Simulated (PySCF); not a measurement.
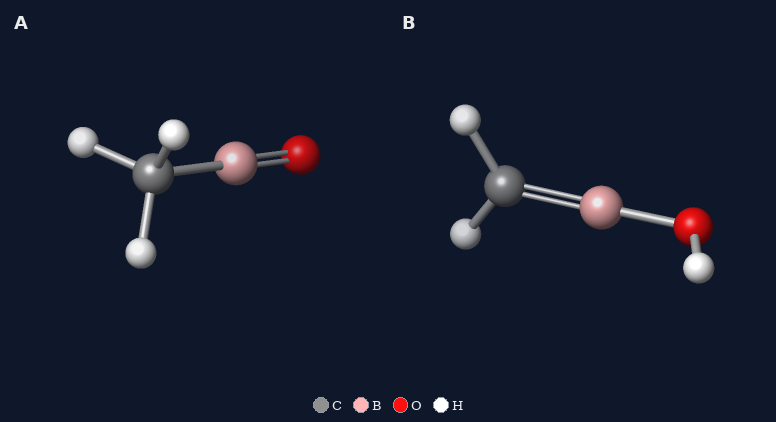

2 stationary structures of one formula. Geometries: PBE0-D3(BJ)/def2-SVP. Electronic energies: PBE0/6-31+G* (PySCF 2.14.0), without zero-point energy. No frequency run is at hand to confirm each as a minimum.

Question: How are they related?

Answer: They are constitutional isomers of CH3BO: A `CB=O`, B `C=BO`.

Question: Which structure is the most stable?

Answer: A is lowest (C3v); B lies 208.5 kJ/mol above it (Cs).

Of two timed runs behind this (TDDFT PBE0/6-31+G*; inputs of 6 atoms), the shorter took 1.8 s of wall time and the longer 2.1 s, on one thread (processor not recorded).
